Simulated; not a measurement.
# Structural relaxation of a frame of liquid Al2O3 from 2363 K (110 atoms), part 2 of 3

Aim: bring a frame of liquid Al2O3 from 2363 K (110 atoms) to a nearby minimum of the energy and see what moves.

Kohn-Sham DFT, revPBE, PAW (set soft_2), plane waves.

The cell: 44 Al and 66 O. The network of bonds at the start is that of the classical potential that made the cell. Only the Γ point is sampled, in a cell whose shortest periodic width is 11 Å.

So far. Step 2 (Single point at the start): Neighbours are counted within 2.38 Å (O-Al).

### 3. Relaxation

With the cell held, the atoms are moved downhill towards a nearby minimum.

The input, input.yaml:

```yaml
crystal:
  lattice:
    - [10.8291, 0.0, 0.0]
    - [0.0, 10.8291, 0.0]
    - [0.0, 0.0, 10.8291]
  atoms:
    [... the 110 atom lines of step 2 ...]
kpoints:
  mp_grid: { grid: [1, 1, 1] }
hamiltonian:
  xc: revpbe
scf:
  occupations: { method: fermi_dirac, width: 0.204 }
output:
  forces: true
relax:
  f_tol: 0.05
  max_steps: 200
```

The run is started by

```sh
> dft run input.yaml --threads 4 --pin off --max-ram 8192MiB --backend cpu --events-out ev --progress --plain --runs-dir out
```

Numbers of over 12 decimals in the logs are rounded to 6 here.

Log:

```text
[...]
Crystal: 110 atoms, lattice volume = 1269.922 Å³
Basis set: ecut = 420 eV, 24837 PW (Γ), exchange–correlation on 150×150×150 points (8 copies of the dense FFT grid, shifted against one another)
Bands: 389, of which v1, the nominal top of the filled ones, is band 264 counted from 1 (263 counted from 0)
Symmetry: 1 space group operations
[...]
k-points: 1
[...]
SCF iter   1: F=—  HF=-61375.568473 eV  |F-HF|=—  |Δ(HF+E_count)|=         —  Δρ=4.87e-3  dr2=3.66e-1  ethr=1.77e-3  ⟨swp⟩=5.0  Hψ=1642  notcnv=0  defer=60
[...]
SCF iter   7: F=-61375.527848 eV  HF=-61375.527822 eV  |F-HF|=2.65e-5  |Δ(HF+E_count)|=   2.35e-5  Δρ=3.31e-5  dr2=1.77e-5  ethr=1.18e-8  ⟨swp⟩=2.0  Hψ=1307  notcnv=0
SCF 1 converged in 7 iterations: F = -61375.527848 eV  dr2 = 1.77e-5
[...]
relax step   1: F+E_penalty+E_count = -61375.52784837 eV  Δ(F+E_penalty+E_count) = +0.000e0 eV  max|allowed force component| = 8.484e0 eV/Å  Δτ_max = 0.0000 Å  (7 SCF iters, dr2 threshold 6.25e-5 eV, accepted)
[...]
relax step   2: F+E_penalty+E_count = -61392.86541898 eV  Δ(F+E_penalty+E_count) = -1.734e1 eV  max|allowed force component| = 4.967e0 eV/Å  Δτ_max = 0.1923 Å  (8 SCF iters, dr2 threshold 1.00e-4 eV, accepted)
[...]
relax step   3: F+E_penalty+E_count = -61404.61403727 eV  Δ(F+E_penalty+E_count) = -1.175e1 eV  max|allowed force component| = 1.521e0 eV/Å  Δτ_max = 0.1910 Å  (8 SCF iters, dr2 threshold 1.00e-4 eV, accepted)
relax step   4: F+E_penalty+E_count = -61408.26828645 eV  Δ(F+E_penalty+E_count) = -3.654e0 eV  max|allowed force component| = 1.156e0 eV/Å  Δτ_max = 0.1950 Å  (6 SCF iters, dr2 threshold 1.00e-4 eV, accepted)
relax step   5: F+E_penalty+E_count = -61410.51472506 eV  Δ(F+E_penalty+E_count) = -2.246e0 eV  max|allowed force component| = 1.067e0 eV/Å  Δτ_max = 0.1987 Å  (6 SCF iters, dr2 threshold 1.00e-4 eV, accepted)
relax step   6: F+E_penalty+E_count = -61411.98147375 eV  Δ(F+E_penalty+E_count) = -1.467e0 eV  max|allowed force component| = 8.812e-1 eV/Å  Δτ_max = 0.1949 Å  (6 SCF iters, dr2 threshold 1.00e-4 eV, accepted)
relax step   7: F+E_penalty+E_count = -61413.07700430 eV  Δ(F+E_penalty+E_count) = -1.096e0 eV  max|allowed force component| = 8.392e-1 eV/Å  Δτ_max = 0.2000 Å  (6 SCF iters, dr2 threshold 1.00e-4 eV, accepted)
relax step   8: F+E_penalty+E_count = -61414.01510583 eV  Δ(F+E_penalty+E_count) = -9.381e-1 eV  max|allowed force component| = 9.894e-1 eV/Å  Δτ_max = 0.1989 Å  (6 SCF iters, dr2 threshold 1.00e-4 eV, accepted)
relax step   9: F+E_penalty+E_count = -61414.79598115 eV  Δ(F+E_penalty+E_count) = -7.809e-1 eV  max|allowed force component| = 7.366e-1 eV/Å  Δτ_max = 0.2000 Å  (6 SCF iters, dr2 threshold 1.00e-4 eV, accepted)
relax step  10: F+E_penalty+E_count = -61415.24204382 eV  Δ(F+E_penalty+E_count) = -4.461e-1 eV  max|allowed force component| = 4.269e-1 eV/Å  Δτ_max = 0.1923 Å  (6 SCF iters, dr2 threshold 1.00e-4 eV, accepted)
relax step  11: F+E_penalty+E_count = -61415.61292004 eV  Δ(F+E_penalty+E_count) = -3.709e-1 eV  max|allowed force component| = 2.504e-1 eV/Å  Δτ_max = 0.2000 Å  (6 SCF iters, dr2 threshold 6.12e-5 eV, accepted)
relax step  12: F+E_penalty+E_count = -61415.77895030 eV  Δ(F+E_penalty+E_count) = -1.660e-1 eV  max|allowed force component| = 2.135e-1 eV/Å  Δτ_max = 0.2000 Å  (7 SCF iters, dr2 threshold 2.11e-5 eV, accepted)
relax step  13: F+E_penalty+E_count = -61415.87933594 eV  Δ(F+E_penalty+E_count) = -1.004e-1 eV  max|allowed force component| = 2.040e-1 eV/Å  Δτ_max = 0.2000 Å  (7 SCF iters, dr2 threshold 1.57e-5 eV, accepted)
relax step  14: F+E_penalty+E_count = -61415.93806432 eV  Δ(F+E_penalty+E_count) = -5.873e-2 eV  max|allowed force component| = 8.445e-2 eV/Å  Δτ_max = 0.2000 Å  (6 SCF iters, dr2 threshold 3.03e-5 eV, accepted)
relax step  15: F+E_penalty+E_count = -61415.99313131 eV  Δ(F+E_penalty+E_count) = -5.507e-2 eV  max|allowed force component| = 1.312e-1 eV/Å  Δτ_max = 0.2000 Å  (9 SCF iters, accepted)
relax step  16: F+E_penalty+E_count = -61416.15286352 eV  Δ(F+E_penalty+E_count) = -1.597e-1 eV  max|allowed force component| = 2.988e-1 eV/Å  Δτ_max = 0.2000 Å  (8 SCF iters, dr2 threshold 2.95e-6 eV, accepted)
relax step  17: F+E_penalty+E_count = -61416.43548304 eV  Δ(F+E_penalty+E_count) = -2.826e-1 eV  max|allowed force component| = 5.352e-1 eV/Å  Δτ_max = 0.2000 Å  (6 SCF iters, dr2 threshold 8.93e-5 eV, accepted)
relax step  18: F+E_penalty+E_count = -61416.81008885 eV  Δ(F+E_penalty+E_count) = -3.746e-1 eV  max|allowed force component| = 5.215e-1 eV/Å  Δτ_max = 0.2000 Å  (6 SCF iters, dr2 threshold 1.00e-4 eV, accepted)
relax step  19: F+E_penalty+E_count = -61417.33789373 eV  Δ(F+E_penalty+E_count) = -5.278e-1 eV  max|allowed force component| = 4.808e-1 eV/Å  Δτ_max = 0.2000 Å  (6 SCF iters, dr2 threshold 1.00e-4 eV, accepted)
relax step  20: F+E_penalty+E_count = -61417.72229523 eV  Δ(F+E_penalty+E_count) = -3.844e-1 eV  max|allowed force component| = 8.748e-1 eV/Å  Δτ_max = 0.2000 Å  (6 SCF iters, dr2 threshold 1.00e-4 eV, accepted)
relax step  21: F+E_penalty+E_count = -61418.10750354 eV  Δ(F+E_penalty+E_count) = -3.852e-1 eV  max|allowed force component| = 2.383e-1 eV/Å  Δτ_max = 0.2000 Å  (6 SCF iters, dr2 threshold 1.00e-4 eV, accepted)
relax step  22: F+E_penalty+E_count = -61418.30268493 eV  Δ(F+E_penalty+E_count) = -1.952e-1 eV  max|allowed force component| = 2.721e-1 eV/Å  Δτ_max = 0.2000 Å  (8 SCF iters, dr2 threshold 4.21e-6 eV, accepted)
relax step  23: F+E_penalty+E_count = -61418.39444704 eV  Δ(F+E_penalty+E_count) = -9.176e-2 eV  max|allowed force component| = 5.495e-1 eV/Å  Δτ_max = 0.1949 Å  (7 SCF iters, dr2 threshold 5.49e-6 eV, accepted)
relax step  24: F+E_penalty+E_count = -61418.54707863 eV  Δ(F+E_penalty+E_count) = -1.526e-1 eV  max|allowed force component| = 8.948e-2 eV/Å  Δτ_max = 0.2000 Å  (6 SCF iters, dr2 threshold 1.00e-4 eV, accepted)
relax step  25: F+E_penalty+E_count = -61418.61491808 eV  Δ(F+E_penalty+E_count) = -6.784e-2 eV  max|allowed force component| = 1.431e-1 eV/Å  Δτ_max = 0.2000 Å  (10 SCF iters, accepted)
relax step  26: F+E_penalty+E_count = -61418.70947510 eV  Δ(F+E_penalty+E_count) = -9.456e-2 eV  max|allowed force component| = 3.562e-1 eV/Å  Δτ_max = 0.2000 Å  (10 SCF iters, accepted)
relax step  27: F+E_penalty+E_count = -61418.92499531 eV  Δ(F+E_penalty+E_count) = -2.155e-1 eV  max|allowed force component| = 3.920e-1 eV/Å  Δτ_max = 0.2000 Å  (6 SCF iters, dr2 threshold 1.00e-4 eV, accepted)
relax step  28: F+E_penalty+E_count = -61419.09976462 eV  Δ(F+E_penalty+E_count) = -1.748e-1 eV  max|allowed force component| = 4.814e-1 eV/Å  Δτ_max = 0.1952 Å  (6 SCF iters, dr2 threshold 1.00e-4 eV, accepted)
relax step  29: F+E_penalty+E_count = -61419.39718030 eV  Δ(F+E_penalty+E_count) = -2.974e-1 eV  max|allowed force component| = 3.007e-1 eV/Å  Δτ_max = 0.2000 Å  (6 SCF iters, dr2 threshold 1.00e-4 eV, accepted)
relax step  30: F+E_penalty+E_count = -61419.61283797 eV  Δ(F+E_penalty+E_count) = -2.157e-1 eV  max|allowed force component| = 5.311e-1 eV/Å  Δτ_max = 0.1903 Å  (6 SCF iters, dr2 threshold 3.53e-5 eV, accepted)
relax step  31: F+E_penalty+E_count = -61419.85134403 eV  Δ(F+E_penalty+E_count) = -2.385e-1 eV  max|allowed force component| = 1.542e-1 eV/Å  Δτ_max = 0.2000 Å  (6 SCF iters, dr2 threshold 1.00e-4 eV, accepted)
relax step  32: F+E_penalty+E_count = -61419.94010331 eV  Δ(F+E_penalty+E_count) = -8.876e-2 eV  max|allowed force component| = 5.322e-2 eV/Å  Δτ_max = 0.1839 Å  (10 SCF iters, accepted)
relax step  33: F+E_penalty+E_count = -61419.94219291 eV  Δ(F+E_penalty+E_count) = -2.090e-3 eV  max|allowed force component| = 6.051e-2 eV/Å  Δτ_max = 0.0401 Å  (8 SCF iters, accepted)
[...]
relax step  34: F+E_penalty+E_count = -61419.94681678 eV  Δ(F+E_penalty+E_count) = -4.624e-3 eV  max|allowed force component| = 1.775e-2 eV/Å  Δτ_max = 0.0307 Å  (8 SCF iters, accepted)
SCF converged after 8 iterations
Free energy (F): -61419.946817 eV
[...]
Internal energy: -61419.937573 eV  (E = F + TS)
E sigma→0 (E₀):  -61419.942195 eV
Entropy (-TS):   -0.009244 eV (-0.084 meV/atom)
Fermi energy:    6.773656 eV
[...]
--- Forces (eV/Å), atoms counted from 1 ---
  atom   1  Al     0.00782609    -0.00391826    -0.00888533
  atom   2  Al     0.00522546    -0.00059219    -0.00269310
  atom   3  Al     0.00095295     0.00192894    -0.00581603
  atom   4  Al    -0.00047940     0.00025295     0.00904613
  atom   5  Al    -0.00611869     0.00203022     0.00312178
  atom   6  Al    -0.00010147     0.00183066    -0.01302144
  atom   7  Al    -0.00312396     0.01775437     0.00606659
  atom   8  Al    -0.00102044     0.00434750    -0.00399724
  atom   9  Al    -0.00743963    -0.00253812     0.00271462
  atom  10  Al    -0.00046395     0.00396592     0.00289963
  atom  11  Al    -0.00196048     0.00333603    -0.00261631
  atom  12  Al    -0.00542491     0.00086015     0.00336070
  atom  13  Al     0.00679143    -0.00881579     0.00490927
  atom  14  Al    -0.00054724    -0.00010321     0.00032650
[...]
atom 109  O     -0.00186499    -0.00320323     0.00028877
  atom 110  O      0.00005051    -0.00183951     0.00573108
  max |Σ_I F_I| component: 4.94e-5 eV/Å
--- Relaxed structure (34 steps of the walk, 34 accepted, 0 SCFs on fresh bases) ---
  F+E_penalty+E_count = -61419.94681678 eV   max|allowed force component| = 1.775e-2 eV/Å
  atoms:
    - { symbol: Al, position: [0.368724, 0.169773, 0.273698] }
    - { symbol: Al, position: [0.583897, 0.775052, 0.166532] }
    - { symbol: Al, position: [0.509116, 0.103109, 0.783571] }
    - { symbol: Al, position: [0.945345, 0.609652, 0.721105] }
[...]
- { symbol: O, position: [0.404317, 0.018061, 0.220647] }
```

Elapsed: 1.9 min, on 4 threads of AMD EPYC 9R45, shared host; peak memory 1.7 GiB.

The steps of the relaxation (22 of 34):

```
step  energy less that of the first step (eV)  largest force component (eV/Å)
   1                                   0.0000                          8.4836
   3                                 -29.0862                          1.5212
   4                                 -32.7404                          1.1562
   6                                 -36.4536                          0.8812
   7                                 -37.5492                          0.8392
   9                                 -39.2681                          0.7366
  10                                 -39.7142                          0.4269
  12                                 -40.2511                          0.2135
  14                                 -40.4102                          0.0844
  15                                 -40.4653                          0.1312
  17                                 -40.9076                          0.5352
  18                                 -41.2822                          0.5215
  20                                 -42.1944                          0.8748
  21                                 -42.5797                          0.2383
  23                                 -42.8666                          0.5495
  25                                 -43.0871                          0.1431
  26                                 -43.1816                          0.3562
  28                                 -43.5719                          0.4814
  29                                 -43.8693                          0.3007
  31                                 -44.3235                          0.1542
  32                                 -44.4123                          0.0532
  34                                 -44.4190                          0.0178
```

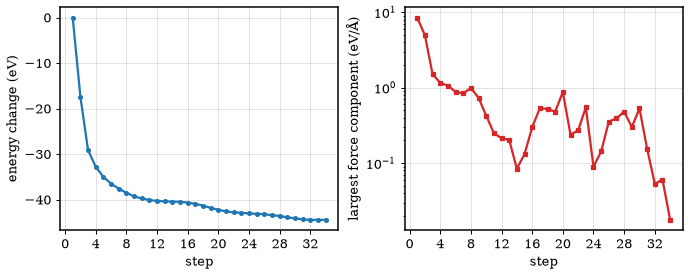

Energy and largest force along the relaxation.

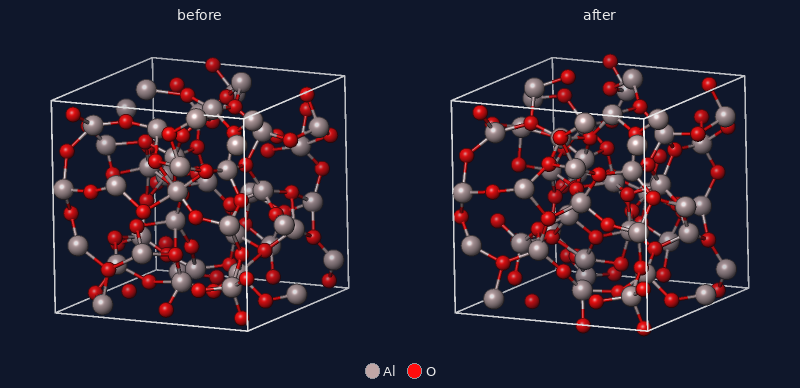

The structure before and after the relaxation, drawn at the same scale. Bonds to atoms that aren't drawn are left out.

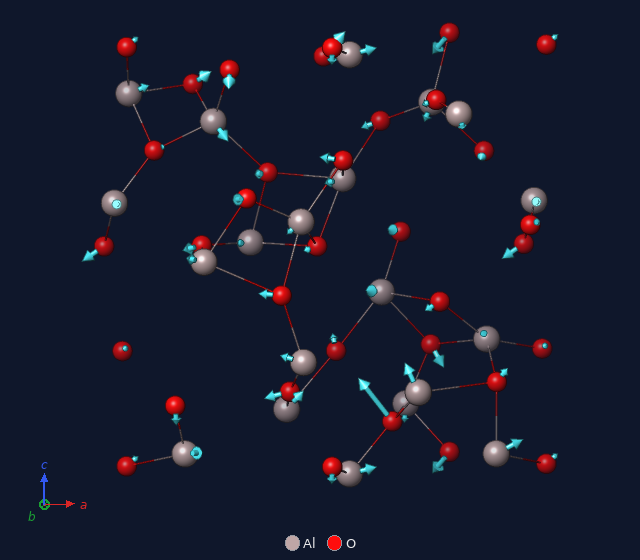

Displacements in the relaxation, scaled; the longest in the cell stands for 2.51 Å. Drawn is a slice 4 Å thick, seen along the normal of the ac plane. Bonds to atoms that aren't drawn are left out.

The atoms that moved most (Å):

```
atom      dx      dy      dz  length
 O64  -1.501  -0.585   1.930   2.514
 O50   0.812  -0.654   1.034   1.468
O100   0.578  -0.640   0.934   1.271
 O79  -0.611   0.627  -0.867   1.232
 O78  -0.705   0.732   0.687   1.227
 Al3  -0.478   0.627   0.863   1.169
 O47  -0.988   0.154  -0.563   1.147
 Al9  -0.445   0.024   0.998   1.093
```

The relaxation changed the energy by -404 meV/atom, and atoms moved by 0.69 Å r.m.s., 2.5 Å at most.

### 4. Local order after relaxation

Bonds before and after, by the cutoffs listed below:

```csv
pair,bonds before,bonds after,mean before (Å),mean after (Å),spread before (Å),spread after (Å)
O-Al,190,201,1.877,1.865,0.179,0.100
```

Density 2.93 g/cm³, 11.54 Å³ an atom.

Pair distribution functions g(r), in bins of 0.2 Å:

```csv
r (Å),total,O-O,O-Al,Al-Al
1.60,0.03,0.00,0.06,0.00
1.80,3.69,0.00,7.71,0.00
2.00,0.99,0.00,2.07,0.00
2.20,0.13,0.00,0.27,0.00
2.40,0.23,0.58,0.03,0.00
2.60,0.75,1.80,0.13,0.22
2.80,1.27,2.52,0.11,1.94
3.00,1.38,2.64,0.41,1.43
3.20,1.11,1.05,0.49,3.10
3.40,0.97,0.62,0.87,2.06
3.60,0.94,0.63,1.32,0.45
3.80,0.82,0.58,1.09,0.58
4.00,0.97,0.74,1.31,0.48
4.20,1.11,0.64,1.70,0.41
4.40,1.06,0.74,1.46,0.59
4.60,0.98,0.76,1.17,0.92
4.80,1.02,1.12,0.92,1.12
5.00,1.00,1.28,0.83,0.88
5.20,0.99,1.27,0.65,1.39
```

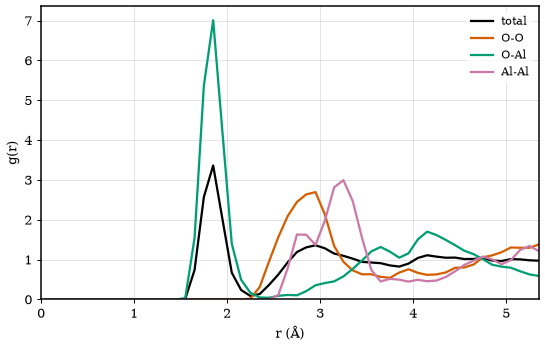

Pair distribution functions, lightly smoothed.

Bonds by pair of elements; cutoffs follow the first minimum of g(r), held within bounds set by covalent radii, and pairs that aren't listed don't count as bonded:

| pair A-B | cutoff (Å) | bonds | mean length (Å) | spread (Å) | shortest (Å) | B about A | A about B |
| --- | --- | --- | --- | --- | --- | --- | --- |
| O-Al | 2.43 | 201 | 1.86 | 0.1 | 1.66 | 3.04 | 4.57 |

How many atoms have how many bonded neighbours:

```
element  mean  2   3   4   5  6
     Al  4.57  0   0  23  17  4
      O  3.04  4  55   7   0  0
```

Bond angles, per cent of each kind in bins of 5°:

| angle (°) | O-Al-O | Al-O-Al |
| --- | --- | --- |
| 70–75 | 0.3 | 0.0 |
| 75–80 | 6.8 | 0.0 |
| 80–85 | 9.8 | 1.9 |
| 85–90 | 8.2 | 6.6 |
| 90–95 | 9.2 | 10.9 |
| 95–100 | 8.7 | 9.5 |
| 100–105 | 10.6 | 4.3 |
| 105–110 | 10.3 | 5.7 |
| 110–115 | 7.6 | 7.6 |
| 115–120 | 8.4 | 9.0 |
| 120–125 | 3.3 | 13.7 |
| 125–130 | 2.2 | 9.0 |
| 130–135 | 3.0 | 9.0 |
| 135–140 | 1.6 | 3.3 |
| 140–145 | 1.6 | 2.8 |
| 145–150 | 0.0 | 3.3 |
| 150–155 | 0.3 | 1.4 |
| 155–160 | 1.9 | 0.9 |
| 160–165 | 3.3 | 0.5 |
| 165–170 | 1.4 | 0.0 |
| 170–175 | 1.6 | 0.5 |

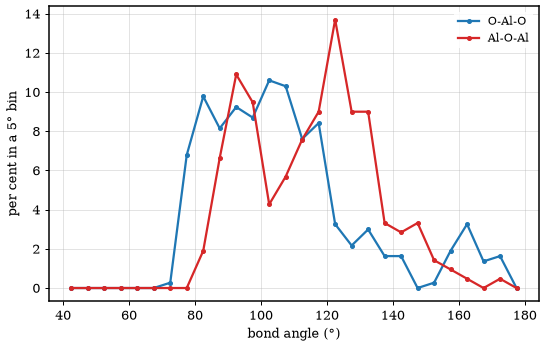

Distributions of the most common bond angles.

Bond angles (no mean is given where the spread exceeds 20°):

| angle | count | mean (°) | spread (°) |
| --- | --- | --- | --- |
| O-Al-O | 368 | - | - |
| Al-O-Al | 211 | 115 | 18.6 |

Oxygen atoms by the number of network formers (Si, P, Ge, B, Al, As, Ga) bound to them:

| network formers bound to O | O atoms | per cent |
| --- | --- | --- |
| 0 | 0 | 0 |
| 1 | 0 | 0 |
| 2 | 4 | 6.1 |
| 3 | 55 | 83.3 |
| 4 | 7 | 10.6 |

Network units: each former by its oxygen neighbours and how many of them bridge to another former:

| former | O neighbours | bridging O | atoms |
| --- | --- | --- | --- |
| Al | 4 | 4 | 23 |
| Al | 5 | 5 | 17 |
| Al | 6 | 6 | 4 |

Bond length by coordination (bonds to H left out):

```csv
element,coordination,atoms,mean bond length (Å)
Al,4,23,1.81
Al,5,17,1.90
Al,6,4,1.99
O,2,4,1.73
O,3,55,1.85
O,4,7,1.98
```

Rings of the network by King's shortest-path rule, up to 12 atoms, one path for each pair of neighbours; H, halogens, alkali and alkaline-earth atoms are left out, and the last column divides by all other atoms, bonded or not:

| ring size (atoms) | rings | per network atom |
| --- | --- | --- |
| 4 | 36 | 0.327 |
| 6 | 74 | 0.673 |
| 8 | 99 | 0.9 |
| 10 | 24 | 0.218 |

For some of the pairs, g(r) has its first main peak near 1.8 Å (O-Al). Counting bonds as in the table, 52 % of Al atoms have 4 and 83 % of O atoms have 3 bonded neighbours. 6 % of the oxygens bridge two formers (Al) and 0 % are non-bridging; 83 % join three; 11 % join four. The commonest Al unit has 4 oxygens, 4 of them shared with other formers (23 of 44 atoms). Bonds at O atoms with 2 neighbours average 1.73 Å, against 1.98 Å at those with 4. Rings of 8 atoms are the most common (42 % of those counted); sizes run from 4 to 10.

[end of part 2 of 3]

[Logs are printed without paths, hosts, clocks, repeated set-up lines and the standing remarks that a program may print on its own settings, such as how far it seeks lower states.]

[Hosts, paths, dates, database ids (printed as entryN), source tags and the programs' standing remarks are cut or masked in the printed files.]
